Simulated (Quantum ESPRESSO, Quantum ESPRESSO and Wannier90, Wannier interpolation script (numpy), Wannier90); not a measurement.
# 1T WSe2 monolayer: spin Hall conductivity from Wannier functions

Aim: the intrinsic spin Hall conductivity of 1T WSe2 monolayer and its change with filling.

Program: Quantum ESPRESSO and Wannier90. Level of theory: PBE, plane waves, spinors with spin–orbit coupling; Wannier interpolation. Results are calculated unless marked as measured.

## (1) Starting point

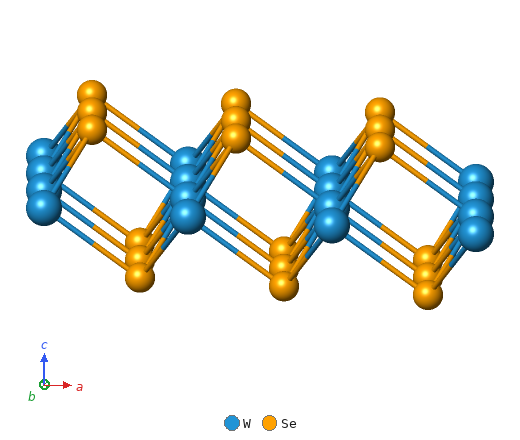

The starting structure, seen nearly edge on (tungsten blue, selenium orange). 3×3×1 cells are drawn. Some periodic images of atoms are drawn too.

The cell holds 3 atoms: 1 W and 2 Se. Cell: a = 3.869 Å, b = 3.869 Å, c = 16.250 Å, α = 90.0°, β = 90.0°, γ = 120.0°. own sheet built from covalent radii, 13 A of vacuum; start for a relaxation. Vacuum lies along c.

 

## (2) Coarse relaxation

The built sheet is only a guess, so atoms and in-plane cell are relaxed first, cheaply: no spin–orbit coupling and a coarse mesh. The height of the cell is held.

Input file relax.in:

```
&control
  calculation = 'vc-relax', prefix = 'w', outdir = './tmp', pseudo_dir = './pseudo', forc_conv_thr = 2e-03, etot_conv_thr = 1e-5, nstep = 45
/
&system
  ibrav = 0, nat = 3, ntyp = 2
  ecutwfc = 77
  occupations = 'smearing', smearing = 'fd', degauss = 0.003675
/
&electrons
  conv_thr = 1e-09, mixing_beta = 0.4, electron_maxstep = 100
/
&ions
/
&cell
  cell_dofree = '2Dxy', press_conv_thr = 2.0
/
CELL_PARAMETERS angstrom
 3.8690400000 0.0000000000 0.0000000000
 -1.9345200000 3.3506870000 0.0000000000
 0.0000000000 0.0000000000 16.2500000000
ATOMIC_SPECIES
 W 1.0 W.upf
 Se 1.0 Se.upf
ATOMIC_POSITIONS crystal
 W 0.0000000000 0.0000000000 0.5000000000
 Se 0.3333333300 0.6666666700 0.6001331500
 Se 0.6666666700 0.3333333300 0.3998668500
K_POINTS automatic
 5 5 1 0 0 0
```

On the command line:

```bash
> OMP_NUM_THREADS=1 mpirun -n 4 pw.x -nk 4 -in relax.in > relax.out
```

The program printed:

```text
[excerpt: banner, timings and solver notes left out]
Program PWSCF v.7.5 starts
     bravais-lattice index     =            0
     lattice parameter (alat)  =       7.3114  a.u.
     unit-cell volume          =    1421.6315 (a.u.)^3
     number of atoms/cell      =            3
     number of atomic types    =            2
     number of electrons       =        46.00
     number of Kohn-Sham states=           28
[...]
Called by electrons:
     Called by c_bands:
     Called by *egterg:
     Called by h_psi:
                                        0.00s GPU  (    1281 calls)
     General routines
     Parallel routines
=------------------------------------------------------------------------------=
   JOB DONE.
=------------------------------------------------------------------------------=
=------------------------------------------------------------------------------=
   JOB DONE.
=------------------------------------------------------------------------------=
[key lines of the parts left out:]
!    total energy              =    -636.71198066 Ry
the Fermi energy is     2.6634 ev
convergence has been achieved in  13 iterations
```

The job ended after 3.9 min (4 MPI ranks of Arm Neoverse V2, shared host).

Over 14 geometries the lattice constant goes from 3.869 to 3.310 Å and the thickness between the outer atoms from 3.25 to 3.41 Å; the total force ends at 0.005 eV/Å.

## (3) Relaxation

A finer mesh and a tighter force limit finish the relaxation; a new start also renews the basis for the changed cell.

Input file relax.in:

```
&control
  calculation = 'vc-relax', prefix = 'w', outdir = './tmp', pseudo_dir = './pseudo', forc_conv_thr = 4e-04, etot_conv_thr = 1e-5, nstep = 45
/
&system
  ibrav = 0, nat = 3, ntyp = 2
  ecutwfc = 77
  occupations = 'smearing', smearing = 'fd', degauss = 0.003675
/
&electrons
  conv_thr = 1e-09, mixing_beta = 0.4, electron_maxstep = 100
/
&ions
/
&cell
  cell_dofree = '2Dxy', press_conv_thr = 0.5
/
CELL_PARAMETERS angstrom
 3.3099274732 0.0000000000 0.0000000000
 -1.6549637366 2.8664812765 0.0000000000
 0.0000000000 0.0000000000 16.2500000000
ATOMIC_SPECIES
 W 1.0 W.upf
 Se 1.0 Se.upf
ATOMIC_POSITIONS crystal
 W -0.0000000000 0.0000000000 0.5000000000
 Se 0.3333333333 0.6666666667 0.6050717392
 Se 0.6666666667 0.3333333333 0.3949282608
K_POINTS automatic
 8 8 1 0 0 0
```

The program printed:

```text
[excerpt: banner, timings and solver notes left out]
[banner, memory and clock lines left out]
     bravais-lattice index     =            0
     lattice parameter (alat)  =       6.2549  a.u.
     unit-cell volume          =    1040.4412 (a.u.)^3
     number of atoms/cell      =            3
     number of atomic types    =            2
     number of electrons       =        46.00
     number of Kohn-Sham states=           28
[...]
total   stress  (Ry/bohr**3)                   (kbar)     P=       -1.97
  -0.00000888  -0.00000000   0.00000000           -1.31       -0.00        0.00
   0.00000000  -0.00000888   0.00000000            0.00       -1.31        0.00
   0.00000000   0.00000000  -0.00002241            0.00        0.00       -3.30
     XML data file, charge density, pseudopotentials, collected wavefunctions
                                        0.00s GPU  (    1023 calls)
                                        0.00s GPU  (    1023 calls)
[key lines of the parts left out:]
!    total energy              =    -636.71282234 Ry
the Fermi energy is     2.9817 ev
convergence has been achieved in  13 iterations
```

The job ended after 1.9 min (4 MPI ranks; 7.8 min of CPU time).

Over 8 geometries the lattice constant goes from 3.310 to 3.279 Å and the thickness between the outer atoms from 3.41 to 3.47 Å; the total force ends at 0.014 eV/Å.

## (4) The state with spin–orbit coupling

Without spin–orbit coupling the spin Hall conductivity of a non-magnetic crystal vanishes, so the run uses two-component states. It also sets the energy scale for the windows of the Wannier step.

Input file scf.in:

```
&control
  calculation = 'scf', prefix = 'w', outdir = './tmp', pseudo_dir = './pseudo'
/
&system
  ibrav = 0, nat = 3, ntyp = 2
  ecutwfc = 73
  occupations = 'smearing', smearing = 'fd', degauss = 0.003675
  nbnd = 59
  noncolin = .true., lspinorb = .true.
/
&electrons
  conv_thr = 1e-09, mixing_beta = 0.7, mixing_mode = 'plain', electron_maxstep = 100
/
CELL_PARAMETERS angstrom
 3.27871242 0.00000000 0.00000000
 -1.63935621 2.83944825 0.00000000
 0.00000000 0.00000000 16.25000000
ATOMIC_SPECIES
 W 1.0 W.upf
 Se 1.0 Se.upf
ATOMIC_POSITIONS crystal
 W 0.00000000 -0.00000000 0.50000000
 Se 0.33333333 0.66666667 0.60665798
 Se 0.66666667 0.33333333 0.39334202
K_POINTS automatic
 9 9 1 0 0 0
```

On the command line:

```bash
> OMP_NUM_THREADS=1 mpirun -n 4 pw.x -nk 4 -in scf.in > scf.out
```

The program printed:

```text
[excerpt: banner, timings and solver notes left out]
[banner, memory and clock lines left out]
     bravais-lattice index     =            0
     lattice parameter (alat)  =       6.1959  a.u.
     unit-cell volume          =    1020.9095 (a.u.)^3
     number of atoms/cell      =            3
     number of atomic types    =            2
     number of electrons       =        46.00
     number of Kohn-Sham states=           59
     kinetic-energy cutoff     =      73.0000  Ry
     charge density cutoff     =     292.0000  Ry
     scf convergence threshold =      1.0E-09
     mixing beta               =       0.7000
     number of iterations used =            8  plain     mixing
     Exchange-correlation= PBE
                           (   1   4   3   4   0   0   0)
     Non magnetic calculation with spin-orbit
     celldm(1)=   6.195869  celldm(2)=   0.000000  celldm(3)=   0.000000
     celldm(4)=   0.000000  celldm(5)=   0.000000  celldm(6)=   0.000000
     crystal axes: (cart. coord. in units of alat)
               a(1) = (   1.000000   0.000000   0.000000 )
               a(2) = (  -0.500000   0.866025   0.000000 )
               a(3) = (   0.000000   0.000000   4.956214 )
     reciprocal axes: (cart. coord. in units 2 pi/alat)
               b(1) = (  1.000000  0.577350 -0.000000 )
               b(2) = (  0.000000  1.154701  0.000000 )
               b(3) = (  0.000000 -0.000000  0.201767 )
     PseudoPot. # 1 for W  read from file:
     ./pseudo/W.upf
     Pseudo is Norm-conserving + core correction, Zval = 14.0
     Generated using ONCVPSP code by D. R. Hamann
     PseudoPot. # 2 for Se read from file:
     ./pseudo/Se.upf
     Pseudo is Norm-conserving + core correction, Zval = 16.0
     Generated using ONCVPSP code by D. R. Hamann
     atomic species   valence    mass     pseudopotential
     W                14.00     1.00000     W ( 1.00)
     Se               16.00     1.00000     Se( 1.00)
     12 Sym. Ops., with inversion, found
   Cartesian axes
     site n.     atom                  positions (alat units)
         1        W      tau(   1) = (   0.0000000   0.0000000   2.4781069  )
         2        Se     tau(   2) = (  -0.0000000   0.5773503   3.0067267  )
         3        Se     tau(   3) = (   0.5000000   0.2886751   1.9494872  )
     number of k points=    12  Fermi-Dirac smearing, width (Ry)=  0.0037
                       cart. coord. in units 2pi/alat
        k(    1) = (   0.0000000   0.0000000   0.0000000), wk =   0.0123457
[... cut ...]
   -45.9156 -45.9156 -45.0616 -45.0616 -45.0605 -45.0605 -45.0385 -45.0385
   -45.0354 -45.0354 -45.0188 -45.0188 -45.0176 -45.0176 -43.0794 -43.0794
   -33.4294 -33.4294 -33.2675 -33.2675 -10.5742 -10.5742 -10.1170 -10.1170
    -4.1288  -4.1288  -2.6252  -2.6252  -1.7608  -1.7608  -0.9595  -0.9595
    -0.2859  -0.2859   0.0373   0.0373   1.9314   1.9314   4.3485   4.3485
     4.8782   4.8782   5.8584   5.8584   6.6066   6.6066   7.7676   7.7676
     8.2601   8.2601  10.1673
          k = 0.2222 0.3849 0.0000 ( 10748 PWs)   bands (ev):
   -71.6425 -71.6425 -45.9489 -45.9489 -45.9485 -45.9485 -45.9162 -45.9162
   -45.9160 -45.9160 -45.0617 -45.0617 -45.0608 -45.0608 -45.0380 -45.0380
   -45.0356 -45.0356 -45.0189 -45.0189 -45.0180 -45.0180 -43.0739 -43.0739
   -33.3949 -33.3949 -33.2759 -33.2759 -10.6930 -10.6930 -10.5674 -10.5674
    -2.9029  -2.9029  -2.5335  -2.5335  -1.5994  -1.5994  -1.2246  -1.2246
    -0.8757  -0.8757   0.0389   0.0389   2.7108   2.7108   2.9940   2.9940
     4.8747   4.8747   5.0276   5.0276   6.8657   6.8657   8.7017   8.7017
     9.0910   9.0910   9.4835
          k = 0.2222 0.5132 0.0000 ( 10738 PWs)   bands (ev):
   -71.6407 -71.6407 -45.9488 -45.9488 -45.9483 -45.9483 -45.9162 -45.9162
   -45.9158 -45.9158 -45.0615 -45.0615 -45.0605 -45.0605 -45.0385 -45.0385
   -45.0356 -45.0356 -45.0187 -45.0187 -45.0178 -45.0178 -43.0809 -43.0809
   -33.4213 -33.4213 -33.2843 -33.2843 -10.3919 -10.3919 -10.1816 -10.1816
    -3.5203  -3.5203  -2.6093  -2.6093  -1.6431  -1.6431  -1.3331  -1.3331
    -1.1428  -1.1428  -0.4414  -0.4414   2.6182   2.6182   3.6626   3.6626
     4.7076   4.7076   5.4317   5.4317   6.8522   6.8522   8.1806   8.1806
     9.1462   9.1462  10.1245
          k = 0.3333 0.5774 0.0000 ( 10740 PWs)   bands (ev):
   -71.6401 -71.6401 -45.9488 -45.9488 -45.9484 -45.9484 -45.9160 -45.9160
   -45.9159 -45.9159 -45.0615 -45.0615 -45.0605 -45.0605 -45.0386 -45.0386
   -45.0356 -45.0356 -45.0185 -45.0185 -45.0179 -45.0179 -43.0833 -43.0833
   -33.4241 -33.4241 -33.2938 -33.2938 -10.2000 -10.2000 -10.1318 -10.1318
    -2.9855  -2.9855  -2.6655  -2.6655  -2.6391  -2.6391  -1.1513  -1.1513
    -1.0100  -1.0100  -0.9676  -0.9676   3.2515   3.2515   3.4542   3.4542
     4.0617   4.0617   6.2518   6.2518   6.2797   6.2797   7.7464   7.7464
    10.1637  10.1637  10.8669
     the Fermi energy is     2.9530 ev
!    total energy              =    -636.91625020 Ry
     estimated scf accuracy    <          8.1E-11 Ry
     smearing contrib. (-TS)   =      -0.00047595 Ry
     internal energy E=F+TS    =    -636.91577425 Ry
     The total energy is F=E-TS. E is the sum of the following terms:
     one-electron contribution =   -2131.61016750 Ry
     hartree contribution      =    1062.54833535 Ry
     xc contribution           =    -130.06660319 Ry
     ewald contribution        =     562.21266109 Ry
     convergence has been achieved in   9 iterations
     XML data file, charge density, pseudopotentials, collected wavefunctions
                                        0.00s GPU  (     179 calls)
                                        0.00s GPU  (     179 calls)
```

Run time: 71 s. Hardware: 4 MPI ranks.

Numbers from this step:

```
Fermi energy : 2.953 eV
```

The run, held to time reversal, converged; its Fermi energy lies at 2.95 eV on this program's zero.

## (5) Reference path

A path that lies mostly off the mesh serves as the test of the interpolation.

Input file bands.in:

```
&control
  calculation = 'bands', prefix = 'w', outdir = './tmp', pseudo_dir = './pseudo', verbosity = 'low'
/
&system
  ibrav = 0, nat = 3, ntyp = 2
  ecutwfc = 73
  occupations = 'smearing', smearing = 'fd', degauss = 0.003675
  nbnd = 59
  noncolin = .true., lspinorb = .true.
/
&electrons
  conv_thr = 1e-09, mixing_beta = 0.7, mixing_mode = 'plain', electron_maxstep = 100, diago_full_acc = .true.
/
CELL_PARAMETERS angstrom
 3.27871242 0.00000000 0.00000000
 -1.63935621 2.83944825 0.00000000
 0.00000000 0.00000000 16.25000000
ATOMIC_SPECIES
 W 1.0 W.upf
 Se 1.0 Se.upf
ATOMIC_POSITIONS crystal
 W 0.00000000 -0.00000000 0.50000000
 Se 0.33333333 0.66666667 0.60665798
 Se 0.66666667 0.33333333 0.39334202
K_POINTS crystal_b
4
 0.00000000 0.00000000 0.00000000 10
 0.50000000 -0.00000000 0.00000000 10
 0.33333333 0.33333333 0.00000000 10
 0.00000000 0.00000000 0.00000000 10
```

On the command line:

```bash
> OMP_NUM_THREADS=1 mpirun -n 4 pw.x -nk 4 -in bands.in > bands.out
```

The program printed:

```text
[excerpt: banner, timings and solver notes left out]
[banner, memory and clock lines left out]
     bravais-lattice index     =            0
     lattice parameter (alat)  =       6.1959  a.u.
     unit-cell volume          =    1020.9095 (a.u.)^3
     number of atoms/cell      =            3
     number of atomic types    =            2
     number of electrons       =        46.00
     number of Kohn-Sham states=           59
     kinetic-energy cutoff     =      73.0000  Ry
     charge density cutoff     =     292.0000  Ry
     Exchange-correlation= PBE
[...]
-45.9159 -45.9159 -45.0647 -45.0647 -45.0632 -45.0632 -45.0355 -45.0355
   -45.0350 -45.0350 -45.0194 -45.0194 -45.0187 -45.0187 -43.0366 -43.0366
   -33.2721 -33.2721 -33.2101 -33.2101 -12.4751 -12.4751 -11.4231 -11.4231
    -3.9921  -3.9921  -0.3798  -0.3798  -0.3431  -0.3431  -0.2313  -0.2313
     1.5885   1.5885   2.4161   2.4161   2.4455   2.4455   3.0780   3.0780
     3.4667   3.4667   6.2764   6.2764   6.4983   6.4983   6.5091   6.5091
     7.0726   7.0726   7.8705
     XML data file, pseudopotentials, collected wavefunctions
                                        0.00s GPU  (     444 calls)
                                        0.00s GPU  (     444 calls)
```

The job ended after 2.7 min (4 MPI ranks; 11 min of CPU time).

## (6) Non-self-consistent run

This interface needs every point of a uniform mesh, without symmetry, and many empty states for the outer window.

Input file nscf.in:

```
&control
  calculation = 'nscf', prefix = 'w', outdir = './tmp', pseudo_dir = './pseudo', verbosity = 'low'
/
&system
  ibrav = 0, nat = 3, ntyp = 2
  ecutwfc = 73
  occupations = 'smearing', smearing = 'fd', degauss = 0.003675
  nbnd = 122
  noncolin = .true., lspinorb = .true.
  nosym = .true., noinv = .true.
/
&electrons
  conv_thr = 1e-09, mixing_beta = 0.7, mixing_mode = 'plain', electron_maxstep = 100, diago_full_acc = .true.
/
CELL_PARAMETERS angstrom
 3.27871242 0.00000000 0.00000000
 -1.63935621 2.83944825 0.00000000
 0.00000000 0.00000000 16.25000000
ATOMIC_SPECIES
 W 1.0 W.upf
 Se 1.0 Se.upf
ATOMIC_POSITIONS crystal
 W 0.00000000 -0.00000000 0.50000000
 Se 0.33333333 0.66666667 0.60665798
 Se 0.66666667 0.33333333 0.39334202
K_POINTS crystal
25
 0.0000000000 0.0000000000 0.0000000000 0.04000000
 0.0000000000 0.2000000000 0.0000000000 0.04000000
 0.0000000000 0.4000000000 0.0000000000 0.04000000
 ... (the rest of the uniform mesh)
```

On the command line:

```bash
> OMP_NUM_THREADS=1 mpirun -n 4 pw.x -nk 4 -in nscf.in > nscf.out
```

The program printed:

```text
[excerpt: banner, timings and solver notes left out]
[banner, memory and clock lines left out]
     bravais-lattice index     =            0
     lattice parameter (alat)  =       6.1959  a.u.
     unit-cell volume          =    1020.9095 (a.u.)^3
     number of atoms/cell      =            3
     number of atomic types    =            2
     number of electrons       =        46.00
     number of Kohn-Sham states=          122
     kinetic-energy cutoff     =      73.0000  Ry
     charge density cutoff     =     292.0000  Ry
[...]
17.6273  17.6273  17.8527  17.8527  17.9792  17.9792  18.5382  18.5382
    19.5314  19.5314  20.2506  20.2506  20.3384  20.3384  20.7983  20.7983
    21.5354  21.5354  22.1193  22.1193  22.2002  22.2002  22.9040  22.9040
    22.9901  22.9901  23.3429  23.3429  23.4063  23.4063  24.6070  24.6070
    24.6475  24.6475
     the Fermi energy is     2.7464 ev
     (compare with:     2.9530 eV, computed in scf)
     XML data file, pseudopotentials, collected wavefunctions
                                        0.00s GPU  (     464 calls)
                                        0.00s GPU  (     464 calls)
```

Elapsed: 7.8 min, on 4 MPI ranks.

## (7) The interface to Wannier90

Overlaps between neighbouring points give spreads and the position operator; the spin matrices serve the spin current.

Input file pw2wan.in:

```
&inputpp
  outdir = './tmp', prefix = 'w', seedname = 'w'
  write_mmn = .true., write_amn = .true., write_spn = .true., spn_formatted = .true.
/
```

On the command line:

```bash
> OMP_NUM_THREADS=1 mpirun -n 4 pw2wannier90.x -in pw2wan.in > pw2wannier90.out
```

The program printed:

```text
[excerpt: banner, timings and solver notes left out]
[banner, memory and clock lines left out]
     Reading nscf_save data
     ./tmp/w.save/
     IMPORTANT: XC functional enforced from input :
     Exchange-correlation= PBE
                           (   1   4   3   4   0   0   0)
     Any further DFT definition will be discarded
     Please, verify this is what you really want
     Reading collected, re-writing distributed wavefunctions
      Spin CASE ( non-collinear )
  Wannier mode is: standalone
  -----------------
  *** Reading nnkp
  -----------------
[...]
0.000000    0.000000    2.478107  2  1  1    1.000000
[... cut ...]
  *** Compute  A projections
  Number of local k points =       25
  AMN calculated
  ---------------
  *** Compute  M
  ---------------
  Number of local k points =       25
  MMN calculated
  ------------------
  *** Compute  Spin
  ------------------
  Number of local k points =       25
  SPIN calculated
  *** Orbital terms are not computed
  *** SHC terms are not computed
  ----------------
  *** Write bands
  ----------------
  *** Plot info is not printed
  *** Parity info is not printed
  ------------
  *** Stop pp
  ------------
     Internal routines:
     Internal routines:
```

Elapsed: 40 s, on 4 MPI ranks.

(Part 1 of 3 ends here.)

[Logs and program files are shortened in this print: banners, set-up blocks, solver, clock and traceback lines can be left out without a mark of their own.]

[Logs are printed without paths, hosts, clocks, repeated set-up lines and the standing remarks that a program may print on its own settings, such as how far it seeks lower states.]

[Hosts, paths, dates, database ids (printed as entryN), source tags and the programs' standing remarks are cut or masked in the printed files.]

[Where a cell is said to come from a database of computed structures, the database is the Materials Project.]

[Lattice constants of own cells that a recipe calls measured were typed without a cited source.]
